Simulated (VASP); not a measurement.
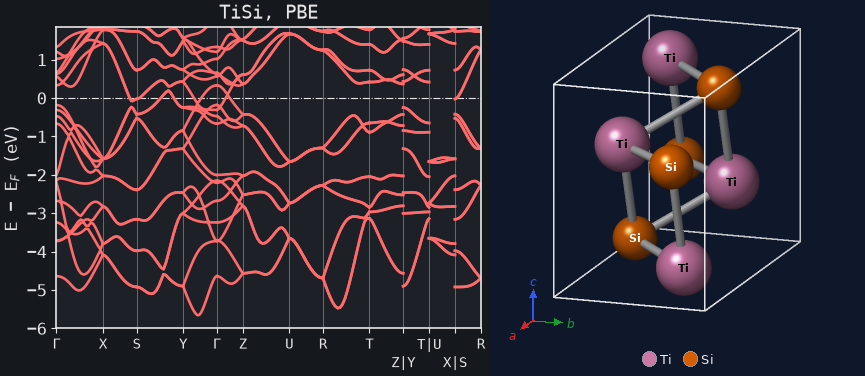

Band structure, beside the structure. Energies are counted from the Fermi level.

Structure: TiSi, space group Pnma (No. 62), 8 atoms in the cell; a = 6.53 Å, b = 3.65 Å, c = 5.01 Å, α = 90.00°, β = 90.00°, γ = 90.00°.

Level of theory: PBE, VASP PAW PBE potentials, release 64 (Ti_sv, Si), no spin polarisation, no spin-orbit coupling, 6×8×6 k mesh, 520 eV cutoff, Gaussian smearing of 0.1 eV; code VASP 6.6.1.

Does this material conduct, going by its bands?

A metal: bands cross the Fermi level along this path.

Which levels at Y lie nearest to the Fermi level?

At Y the nearest levels lie 0.25 eV below and 0.43 eV above the Fermi level.

The bands overlap only a little at an even electron count, and semilocal functionals can close small gaps, so the real material need not be a metal. The cell was built by a generator and needn't be a form met in nature. In reduced coordinates of the cell that was run, X is (0, 0.5, 0), S is (0, 0.5, 0.5), Y is (0, 0, 0.5), Z is (0.5, 0, 0), U is (0.5, 0.5, 0), R is (0.5, 0.5, 0.5) and T is (0.5, 0, 0.5).

The PBE band structure behind this (8 atoms in its input) took 8.2 min on 2 MPI ranks of Intel Xeon Platinum 8488C (Sapphire Rapids). Command: `mpirun -np 2 vasp_std > vasp.out`. The host was shared, so the time is rough.
